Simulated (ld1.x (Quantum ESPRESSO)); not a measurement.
# An ultrasoft potential for Li, from input to tests

Do these settings give a usable potential? It is generated, then checked for transferability, scattering, ghosts and hardness.

Method: ld1.x (Quantum ESPRESSO) 7.5, PBE, scalar-relativistic.

### 1 Settings

The settings as typed:

* element: lithium (Li, Z = 3)
* type: ultrasoft
* frozen core: none
* valence charge: 3
* reference configuration: 1s2 2s1 2p0
* partial waves: 1s (bound): rcut 0.90, rcutus 0.95 bohr; 2s (bound): rcut 0.90, rcutus 0.95 bohr; 2p (bound, empty): rcut 3.40, rcutus 4.50 bohr; 2p channel at 4.7 Ry: rcut 3.40, rcutus 4.50 bohr
* local potential: all-electron potential smoothed inside 0.90 bohr (lloc = -1)
* core correction: not asked for
* augmentation charge: PSQ, inside the norm-conserving radii

The nodes and maxima of the atom's own shells, from an earlier all-electron run, set the scale for the radii.

All-electron outer shells of the reference configuration (PBE, scalar-relativistic, ld1.x):

| shell | level (eV) | outermost node (bohr) | outermost maximum (bohr) |
| --- | --- | --- | --- |
| 1s | -51.85 | – | 0.36 |
| 2s | -2.87 | 0.83 | 3.12 |
| 2p | -1.09 | – | 3.81 |

### 2 Generating the potential

Contents of Li.in:

```
 &input
   title='Li', zed=3., rel=1, dft='PBE', iswitch=3,
   config='[He] 2s1 2p0',
   nld=2, rlderiv=4.90, eminld=-6.0, emaxld=5.0, deld=0.02
 /
 &inputp
   pseudotype=3, tm=.true., lloc=-1, rcloc=0.90,
   nlcc=.false.,
   which_augfun='PSQ', rmatch_augfun_nc=.true.,
   file_pseudopw='Li.UPF', file_wfcaegen='ae.wfc', file_wfcncgen='nc.wfc', file_beta='beta', file_chi='chi', file_wfcusgen='us.wfc'
 /
4
1S  1  0   2.00   0.00  0.90  0.95  0.0
2S  2  0   1.00   0.00  0.90  0.95  0.0
2P  2  1   0.00   0.00  3.40  4.50  0.0
2P  2  1   0.00   4.70  3.40  4.50  0.0
 &test
   configts(1)='1s2 2s1 2p0'
 /
```

On the command line:

```
ld1.x < Li.in > Li.out
```

The output, Li.out (without the banner and most projector matrices):

```text
     Program LD1 v.7.5
     --------------------------- All-electron run ----------------------------

     Li
     scalar relativistic calculation

     atomic number is  3.00
     dft =PBE   lsd =0 sic =0 latt =0  beta=0.20 tr2=1.0E-14
     Exchange-correlation= PBE
                           (   1   4   3   4   0   0   0)
     mesh =1017 r(mesh) =  99.62247 a.u. xmin = -7.00 dx = 0.01250
     1 Ry =  13.60569312 eV, c = 137.03599908

     n l     nl                  e(Ry)          e(Ha)          e(eV)
     1 0     1S 1( 2.00)        -3.8112        -1.9056       -51.8546
     2 0     2S 1( 1.00)        -0.2113        -0.1056        -2.8742
     2 1     2P 1( 0.00)        -0.0801        -0.0401        -1.0900

     final scf error:  3.9E-15 reached in  30 iterations

     Etot =     -14.904546 Ry,      -7.452273 Ha,    -202.786677 eV

     Ekin =      14.808355 Ry,       7.404177 Ha,     201.477929 eV
     Encl =     -34.203215 Ry,     -17.101608 Ha,    -465.358450 eV
     Eh   =       8.064463 Ry,       4.032231 Ha,     109.722603 eV
     Exc  =      -3.574148 Ry,      -1.787074 Ha,     -48.628759 eV

     normalization and overlap integrals

     s(1S/1S) =  1.000000  <r> =   0.5819  <r2> =    0.4657  r(max) =   0.3593
     s(2S/2S) =  1.000000  <r> =   3.9071  <r2> =   18.2004  r(max) =   3.1233
     s(2P/2P) =  1.000000  <r> =   5.0407  <r2> =   31.4579  r(max) =   3.8148

     ------------------------ End of All-electron run ------------------------

     --------------------- Generating US pseudopotential ---------------------

      Generating local potential from pseudized AE potential:
      Matching radius rcloc =   0.9000

      Local pseudo, rcloc= 0.906 Estimated cut-off energy=    28.42 Ry
      Wfc-us  1S rcutus= 0.953  Estimated cut-off energy=    54.67 Ry
      Wfc-us  2S rcutus= 0.953  Estimated cut-off energy=   108.19 Ry
      Wfc-us  2P rcutus= 4.488  Estimated cut-off energy=     3.78 Ry
      Wfc-us  2P rcutus= 4.488  Estimated cut-off energy=     6.15 Ry

     Q pseudized with Bessel functions
     Expected ecutrho=     332.4375 due to l1=  0   l2=  1

     ------------------- End of pseudopotential generation -------------------

     [... the all-electron block is printed once more ...]


     Computing logarithmic derivative in   4.92910
     Computing logarithmic derivative in   4.92910
     Computing the partial wave expansion
     R is outside the sphere for l=    0 j= 0.00
     R is outside the sphere for l=    0 j= 0.00
     R is outside the sphere for l=    1 j= 0.00
     R is outside the sphere for l=    1 j= 0.00

     ---------------------- Testing the pseudopotential ----------------------

     Li
     scalar relativistic calculation

     atomic number is  3.00   valence charge is  3.00
     dft =PBE   lsd =0 sic =0 latt =0  beta=0.20 tr2=1.0E-14
     mesh =1017 r(mesh) =  99.62247 xmin = -7.00 dx = 0.01250

     n l     nl             e AE (Ry)        e PS (Ry)    De AE-PS (Ry)
     1 0     1S   1( 2.00)       -3.81124       -3.81123       -0.00001
     2 0     2S   1( 1.00)       -0.21125       -0.21125       -0.00000
     2 1     2P   1( 0.00)       -0.08011       -0.08011       -0.00000

     eps = 8.4E-16  iter =  4

     Etot =     -14.904546 Ry,      -7.452273 Ha,    -202.786677 eV
     Etotps =   -14.665349 Ry,      -7.332674 Ha,    -199.532236 eV

     Ekin =       6.844528 Ry,       3.422264 Ha,      93.124542 eV
     Encl =     -22.734136 Ry,     -11.367068 Ha,    -309.313684 eV
     Ehrt =       7.792585 Ry,       3.896293 Ha,     106.023524 eV
     Ecxc =      -3.413639 Ry,      -1.706819 Ha,     -46.444922 eV
     Epseu=      -3.154686 Ry,      -1.577343 Ha,     -42.921695 eV

     ---------------------- End of pseudopotential test ----------------------
```

It took 0.9 s on 1 thread of Neoverse-V1, shared host. This counts the later configuration tests of the new file too.

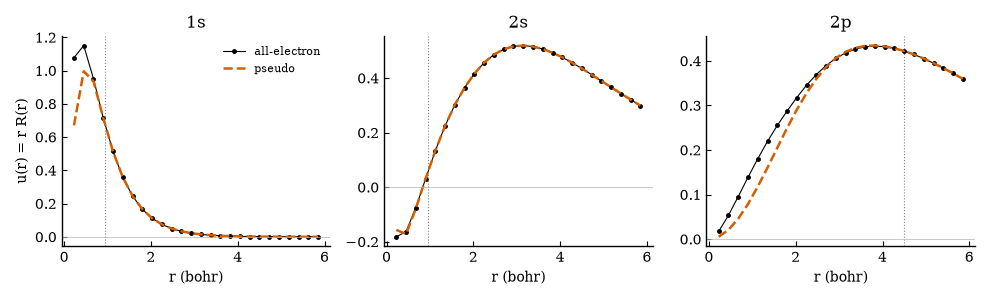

Bound waves of the atom and their pseudo partners (1s, 2s, 2p), with the matching radii dotted. The curves join 26 sampled radii.

### 3 Configuration tests

Contents of Li.test.in:

```
 &input
   title='Li', zed=3., rel=1, dft='PBE', iswitch=2,
   config='[He] 2s1 2p0'
 /
 &test
   file_pseudo='Li.UPF', nconf=5,
   configts(1)='1s2 2s1 2p0',
   configts(2)='1s2 2s0 2p0',
   configts(3)='1s2 2s0.5 2p0',
   configts(4)='1s2 2s0 2p1',
   configts(5)='1s1 2s1 2p0'
 /
```

On the command line:

```
ld1.x < Li.test.in > Li.test.out
```

Li.test.out, the pseudopotential blocks:

```text
     ---------------------- Testing the pseudopotential ----------------------

     Li
     scalar relativistic calculation

     atomic number is  3.00   valence charge is  3.00
     dft =PBE   lsd =0 sic =0 latt =0  beta=0.20 tr2=1.0E-14
     mesh =1017 r(mesh) =  99.62247 xmin = -7.00 dx = 0.01250

     n l     nl             e AE (Ry)        e PS (Ry)    De AE-PS (Ry)
     1 0     1S   1( 2.00)       -3.81124       -3.81123       -0.00001
     2 0     2S   1( 1.00)       -0.21125       -0.21125       -0.00000
     2 1     2P   1( 0.00)       -0.08011       -0.08011       -0.00000

     eps = 8.4E-16  iter =  4

     Etot =     -14.904546 Ry,      -7.452273 Ha,    -202.786677 eV
     Etotps =   -14.665349 Ry,      -7.332674 Ha,    -199.532236 eV

     Ekin =       6.844528 Ry,       3.422264 Ha,      93.124542 eV
     Encl =     -22.734136 Ry,     -11.367068 Ha,    -309.313684 eV
     Ehrt =       7.792585 Ry,       3.896293 Ha,     106.023524 eV
     Ecxc =      -3.413639 Ry,      -1.706819 Ha,     -46.444922 eV
     Epseu=      -3.154686 Ry,      -1.577343 Ha,     -42.921695 eV

     ---------------------- End of pseudopotential test ----------------------

     ---------------------- Testing the pseudopotential ----------------------

     Li
     scalar relativistic calculation

     atomic number is  3.00   valence charge is  3.00
     dft =PBE   lsd =0 sic =0 latt =0  beta=0.20 tr2=1.0E-14
     mesh =1017 r(mesh) =  99.62247 xmin = -7.00 dx = 0.01250

     n l     nl             e AE (Ry)        e PS (Ry)    De AE-PS (Ry)
     1 0     1S   1( 2.00)       -4.44039       -4.43887       -0.00152
     2 0     2S   1( 0.00)       -0.49921       -0.49917       -0.00004
     2 1     2P   1( 0.00)       -0.34903       -0.32602       -0.02302  !

     eps = 5.1E-15  iter =  4

     Etot =     -14.515244 Ry,      -7.257622 Ha,    -197.489960 eV
     Etotps =   -14.276069 Ry,      -7.138035 Ha,    -194.235816 eV
     dEtot_ae =       0.389301 Ry
     dEtot_ps =       0.389280 Ry,   Delta E=       0.000022 Ry

     Ekin =       6.487849 Ry,       3.243925 Ha,      88.271687 eV
     Encl =     -20.813097 Ry,     -10.406548 Ha,    -283.176604 eV
     Ehrt =       6.289634 Ry,       3.144817 Ha,      85.574832 eV
     Ecxc =      -3.163659 Ry,      -1.581829 Ha,     -43.043768 eV
     Epseu=      -3.076797 Ry,      -1.538399 Ha,     -41.861962 eV

     ---------------------- End of pseudopotential test ----------------------

     ---------------------- Testing the pseudopotential ----------------------

     Li
     scalar relativistic calculation

     atomic number is  3.00   valence charge is  3.00
     dft =PBE   lsd =0 sic =0 latt =0  beta=0.20 tr2=1.0E-14
     mesh =1017 r(mesh) =  99.62247 xmin = -7.00 dx = 0.01250

     n l     nl             e AE (Ry)        e PS (Ry)    De AE-PS (Ry)
     1 0     1S   1( 2.00)       -4.09819       -4.09762       -0.00057
     2 0     2S   1( 0.50)       -0.39271       -0.39269       -0.00002
     2 1     2P   1( 0.00)       -0.24582       -0.24376       -0.00206

     eps = 1.8E-15  iter =  6

     Etot =     -14.753971 Ry,      -7.376986 Ha,    -200.738002 eV
     Etotps =   -14.514778 Ry,      -7.257389 Ha,    -197.483613 eV
     dEtot_ae =       0.150575 Ry
     dEtot_ps =       0.150571 Ry,   Delta E=       0.000004 Ry

     Ekin =       6.713480 Ry,       3.356740 Ha,      91.341547 eV
     Encl =     -21.862365 Ry,     -10.931182 Ha,    -297.452626 eV
     Ehrt =       7.047028 Ry,       3.523514 Ha,      95.879694 eV
     Ecxc =      -3.284793 Ry,      -1.642396 Ha,     -44.691885 eV
     Epseu=      -3.128128 Ry,      -1.564064 Ha,     -42.560344 eV

     ---------------------- End of pseudopotential test ----------------------

     ---------------------- Testing the pseudopotential ----------------------

     Li
     scalar relativistic calculation

     atomic number is  3.00   valence charge is  3.00
     dft =PBE   lsd =0 sic =0 latt =0  beta=0.20 tr2=1.0E-14
     mesh =1017 r(mesh) =  99.62247 xmin = -7.00 dx = 0.01250

     n l     nl             e AE (Ry)        e PS (Ry)    De AE-PS (Ry)
     1 0     1S   1( 2.00)       -3.92186       -3.92279        0.00093
     2 0     2S   1( 0.00)       -0.24600       -0.24736        0.00136
     2 1     2P   1( 1.00)       -0.11492       -0.11601        0.00108

     eps = 4.7E-16  iter =  9

     Etot =     -14.773194 Ry,      -7.386597 Ha,    -200.999544 eV
     Etotps =   -14.533977 Ry,      -7.266988 Ha,    -197.744826 eV
     dEtot_ae =       0.131352 Ry
     dEtot_ps =       0.131372 Ry,   Delta E=      -0.000020 Ry

     Ekin =       6.704766 Ry,       3.352383 Ha,      91.222990 eV
     Encl =     -22.377171 Ry,     -11.188586 Ha,    -304.456923 eV
     Ehrt =       7.516813 Ry,       3.758407 Ha,     102.271458 eV
     Ecxc =      -3.353890 Ry,      -1.676945 Ha,     -45.631992 eV
     Epseu=      -3.024496 Ry,      -1.512248 Ha,     -41.150359 eV

     ---------------------- End of pseudopotential test ----------------------

     ---------------------- Testing the pseudopotential ----------------------

     Li
     scalar relativistic calculation

     atomic number is  3.00   valence charge is  3.00
     dft =PBE   lsd =0 sic =0 latt =0  beta=0.20 tr2=1.0E-14
     mesh =1017 r(mesh) =  99.62247 xmin = -7.00 dx = 0.01250

     n l     nl             e AE (Ry)        e PS (Ry)    De AE-PS (Ry)
     1 0     1S   1( 1.00)       -6.31951       -6.23009       -0.08943  !
     2 0     2S   1( 1.00)       -0.91143       -0.90665       -0.00478
     2 1     2P   1( 0.00)       -0.74328       -0.55578       -0.18751  !

     eps = 4.2E-16  iter = 12

     Etot =      -9.876674 Ry,      -4.938337 Ha,    -134.378989 eV
     Etotps =    -9.674685 Ry,      -4.837343 Ha,    -131.630796 eV
     dEtot_ae =       5.027872 Ry
     dEtot_ps =       4.990664 Ry,   Delta E=       0.037209 Ry

     Ekin =       5.189916 Ry,       2.594958 Ha,      70.612398 eV
     Encl =     -13.823594 Ry,      -6.911797 Ha,    -188.079572 eV
     Ehrt =       3.035193 Ry,       1.517597 Ha,      41.295905 eV
     Ecxc =      -1.801109 Ry,      -0.900554 Ha,     -24.505330 eV
     Epseu=      -2.275092 Ry,      -1.137546 Ha,     -30.954198 eV

     ---------------------- End of pseudopotential test ----------------------
```

Energies count from the reference configuration 1s2 2s1 2p0; the error is all-electron less pseudo.

```tsv
valence configuration	charge	ΔE all-electron (eV)	error AE − PS (meV)
1s2 2s0 2p0	+1	5.297	+0.3
1s2 2s0.5 2p0	+0.5	2.049	+0.1
1s2 2s0 2p1	0	1.787	-0.3
1s1 2s1 2p0	+1	68.408	+506
```

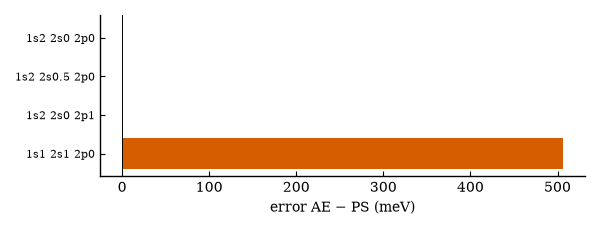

Error of the potential in each test configuration.

### 4 Scattering by logarithmic derivatives

Taken from the files of the generation run. The phase is arctan(r·u′/u) with u = r·R, unwrapped, with energies in Ry. A pole is an energy at which the radial function vanishes at the test radius. The pseudo phase is shifted by a multiple of π to meet the all-electron one at the reference energy. Levels narrower than the energy grid can be missing from the poles. Left out: p, where the overlap operator is not positive , so their phases aren't trusted. The last column is the largest difference on the grid between −1 and +1 Ry.

| channel | radius (bohr) | reference (Ry) | poles AE | poles PS | window around the reference with phases within 0.05 rad (Ry) | largest difference near zero (rad) |
| --- | --- | --- | --- | --- | --- | --- |
| s | 4.93 | -0.21 | -0.01, 1.59, 4.14 | -0.01, 1.59, 4.14 | the whole range | 0.000 |

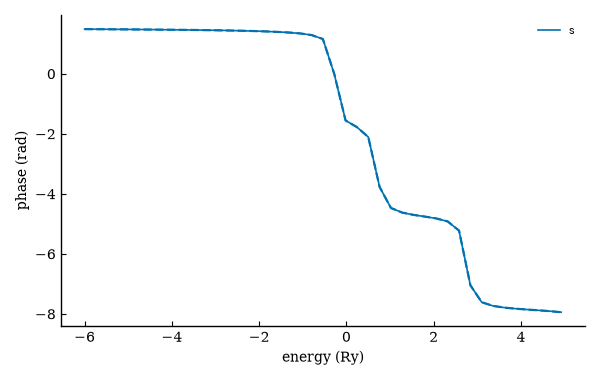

All-electron (solid) and pseudo (dashed) phases against energy.

### 5 Plane-wave convergence, by spherical Bessel functions

A separate test, outside the generator: the pseudo-atom's Hamiltonian at the reference potential is diagonalised in spherical Bessel functions j_l(qr) that vanish at 20 bohr, with q² up to the cutoff.

No cutoffs are read. The overlap operator is not positive in p (lowest eigenvalue -0.040), so the test is not defined there. The ghost test is not conclusive.

### 6 What came out

| quantity | value |
| --- | --- |
| cutoffs | not determined |
| bound ghosts | not determined |
| largest test error (AE − PS) | +506 meV, for 1s1 2s1 2p0 |
| largest phase difference near zero energy, channels read | 0.000 rad |
| lowest eigenvalue of the overlap (Bessel basis) | -0.040 (p) |
| density cutoff estimated by the generator | 332 Ry |

In words: The overlap operator is not positive definite in p, so a plane-wave run would break down once the basis is large enough. By total energies transferability is poor: the largest error is 506 meV on 68.4 eV, for 1s1 2s1 2p0. That test lies far up in energy; among those under 40 eV, nearer to bonding, the largest error is 0.3 meV. No cutoffs are read. Ghosts could not be judged. Near zero energy the phases of the channels with partial waves that could be evaluated agree within 0.001 rad.
